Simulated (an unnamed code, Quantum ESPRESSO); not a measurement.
# Evanescent states of CaSe, rock salt type, lattice constant set to 5.96 Å, part 4 of 4

Wanted: the complex band structure of CaSe, rock salt type, lattice constant set to 5.96 Å, as for a tunnel barrier.

Quantum ESPRESSO 7.5; plane-wave DFT, PBE, SG15 norm-conserving pseudopotentials; cross-check by the unnamed code with PAW datasets.

So far. Step 2 (Ground state): The run needed 10 iterations to bring the estimated error under 1e-09 Ry. Step 5 (Complex bands with pwcond.x, with ikind = 1): The message: “do_cond (1): different cut-offs on left lead and scattering region”. ikind = 1 needs a scattering region, which this input doesn't give; ikind = 0 solves the crystal alone.

The structure was built from a prototype and need not be the compound's stable phase.

## Step 6: Cross-check with the unnamed code (continued)

Level of this step: plane-wave DFT, PBE, unnamed-code PAW (unnamed code).

K across = (0, 0) in the cell's reciprocal vectors. Table of Re kz of states that move upwards by energy, zero at the highest filled level of the SCF mesh:

```tsv
energy (eV)	channel 1 (Å⁻¹)	channel 2 (Å⁻¹)	channel 3 (Å⁻¹)	channel 4 (Å⁻¹)	channel 5 (Å⁻¹)
-2.07	0.521	-	-	-	-
-0.92	-0.255	-	-	-	-
0.00	-	-	-	-	-
0.92	-	-	-	-	-
2.07	-	-	-	-	-
2.99	-0.433	-	-	-	-
3.91	0.154	0.154	0.313	-	-
5.06	0.221	0.470	0.470	-	-
5.98	0.108	0.330	-	-	-
```

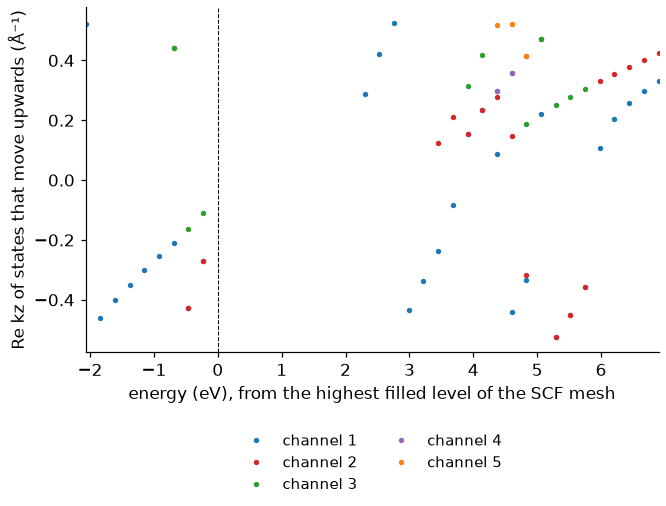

Re kz of states that move upwards, plotted against energy.

K across = (1/2, 0) in the cell's reciprocal vectors; values within 0.0025 1/Å of each other count once, columns are sorted by size at each energy, a dash where no further value was kept. The Im kz of the slowest decaying states by energy, zero at the highest filled level of the SCF mesh:

```tsv
energy (eV)	decay 1 (Å⁻¹)	decay 2 (Å⁻¹)	decay 3 (Å⁻¹)
-2.07	0.195	0.775	0.828
-1.38	0.511	0.692	1.50
-0.69	0.496	0.541	1.43
0.00	0.542	0.647	1.35
0.69	0.548	0.667	1.28
1.38	0.533	0.655	1.19
2.07	0.500	0.620	1.10
2.76	0.447	0.566	1.01
3.45	0.364	0.487	0.897
4.14	0.206	0.368	0.766
4.83	0.0325	0.0527	0.176
5.52	0.0981	0.293	1.25
6.21	0.242	0.564	1.13
6.90	0.252	0.261	0.647
```

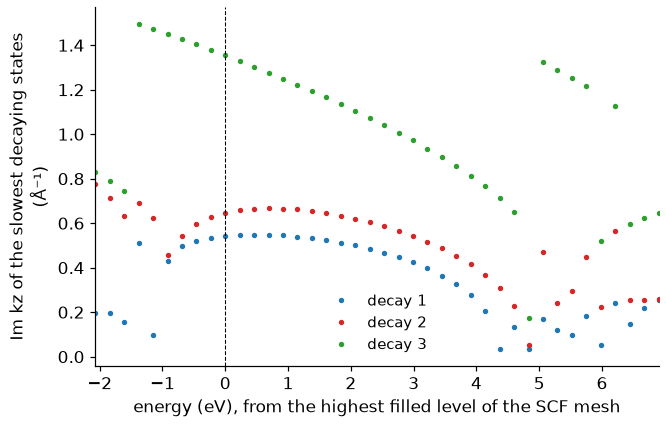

Im kz of the slowest decaying states, plotted against energy.

K across = (1/2, 1/2) in the cell's reciprocal vectors; values within 0.0025 1/Å of each other count once, columns are sorted by size at each energy, a dash where no further value was kept. Im kz of the slowest decaying states against energy, zero at the highest filled level of the SCF mesh:

```tsv
energy (eV)	decay 1 (Å⁻¹)	decay 2 (Å⁻¹)	decay 3 (Å⁻¹)
-2.07	0.270	1.21	-
-1.38	1.21	-	-
-0.69	0.159	1.20	1.49
0.00	0.257	0.275	1.18
0.69	0.262	0.314	1.15
1.38	0.212	0.326	1.11
2.07	0.0337	0.320	1.07
2.76	0.299	1.02	-
3.45	0.262	0.882	0.963
4.14	0.204	0.692	0.892
4.83	0.0881	0.332	0.805
5.52	0.170	0.690	1.01
6.21	0.281	0.368	0.478
6.90	0.406	0.575	1.03
```

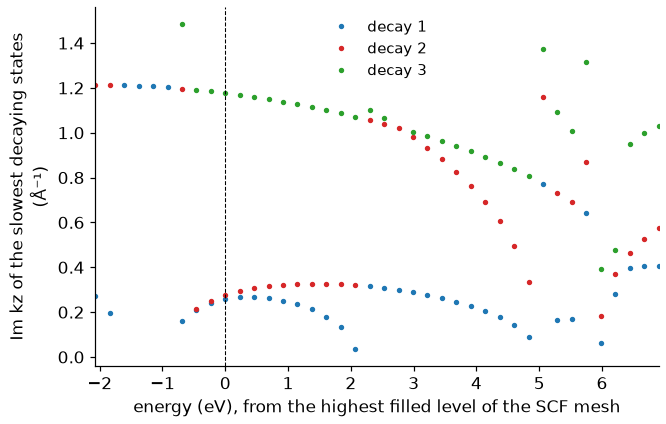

Im kz of the slowest decaying states against energy.

K across = (1/4, 0) in the cell's reciprocal vectors; values within 0.0025 1/Å of each other count once, columns are sorted by size at each energy, a dash where no further value was kept. The Im kz of the slowest decaying states by energy, zero at the highest filled level of the SCF mesh:

```tsv
energy (eV)	decay 1 (Å⁻¹)	decay 2 (Å⁻¹)	decay 3 (Å⁻¹)
-2.07	0.0479	0.830	0.876
-1.61	0.716	0.817	1.17
-0.92	0.212	0.729	0.791
-0.46	0.107	0.185	0.221
0.00	0.302	0.396	0.588
0.46	0.345	0.461	0.561
1.15	0.363	0.487	0.526
1.61	0.357	0.480	0.501
2.07	0.337	0.458	0.470
2.76	0.283	0.389	0.397
3.22	0.183	0.218	0.333
3.68	0.0249	0.231	0.475
4.37	0.121	0.403	0.503
4.83	0.331	0.394	0.498
5.29	0.210	0.345	0.375
5.75	0.0369	0.114	0.425
6.44	0.301	0.315	0.510
6.90	0.248	0.317	0.344
```

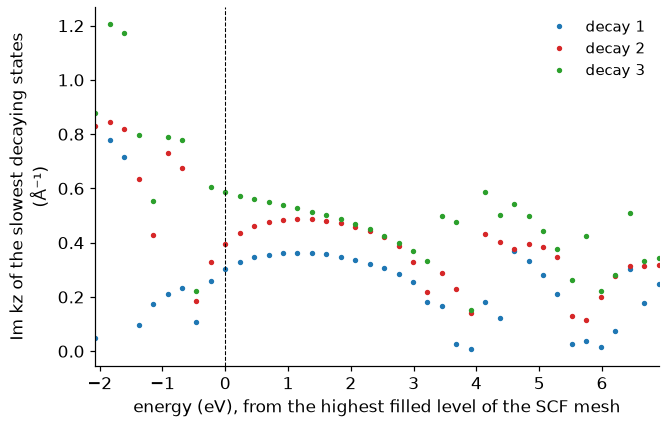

Im kz of the slowest decaying states, plotted against energy.

## Step 7: By hand

T falls as exp(−2κd). With κ = 0.173 1/Å, 10 Å of barrier pass exp(−2 × 0.173 × 10) = 0.031 of that channel, interfaces aside.

## Step 8: Results

```
gap on the SCF mesh                                                  : 2.07 eV
smallest κ at mid-gap among the four k points, at the zone centre    : 0.173 Å⁻¹
peak of the smallest κ in the stop band at the zone centre           : 0.184 Å⁻¹
peak of the smallest κ in the stop band at (1/2, 0)                  : 0.548 Å⁻¹
peak of the smallest κ in the stop band at (1/2, 1/2)                : 0.265 Å⁻¹
peak of the smallest κ in the stop band at (1/4, 0)                  : 0.362 Å⁻¹
energy of the peak at the zone centre, over the highest filled level : 1.61 eV
peak at the zone centre by unnamed                                   : 0.185 Å⁻¹
```

In words: With a gap of 2.07 eV on the mesh, the smallest κ at mid-gap among the four k points, at the zone centre is 0.173 Å⁻¹ (PBE, SG15 norm-conserving). For a barrier with the Fermi level at mid-gap the slowest state found, at the zone centre, loses a factor of ten in probability every 6.6 Å or so. Stop bands away from the zone centre are mostly wider than the gap, so their peaks can lie above the conduction bottom. At the zone centre pwcond's peak is 0.184 and the unnamed code's 0.185 1/Å, 1 % apart. The cell is the a/√2 one, turned by 45°, with two primitive cells, so X along [001] folds onto kz = 0. A semilocal gap is too small, often by a third to a half and by more in narrow-gap crystals, so real barriers decay faster. Spin-orbit coupling is left out; depending on the atoms that carry the levels of interest, it can split and shift them by tens to hundreds of meV.

Wall times of the underlying runs (PBE, CaSe, 4 atoms, k-mesh 6×6×6):

| program | run | cutoff | hardware | wall time |
| --- | --- | --- | --- | --- |
| unnamed code | SCF and transmission | 420 eV | 2 threads of Arm Neoverse N1, overloaded host | 1.8 min |

[Logs are printed without paths, hosts, clocks, repeated set-up lines and the standing remarks that a program may print on its own settings, such as how far it seeks lower states.]

[Hosts, paths, dates, database ids (printed as entryN), source tags and the programs' standing remarks are cut or masked in the printed files.]

[Maps of the electrostatic potential energy from the unnamed code leave out the sawtooth potential of an applied field or a dipole correction, so their vacuum need not be flat; planar profiles and work functions include it.]
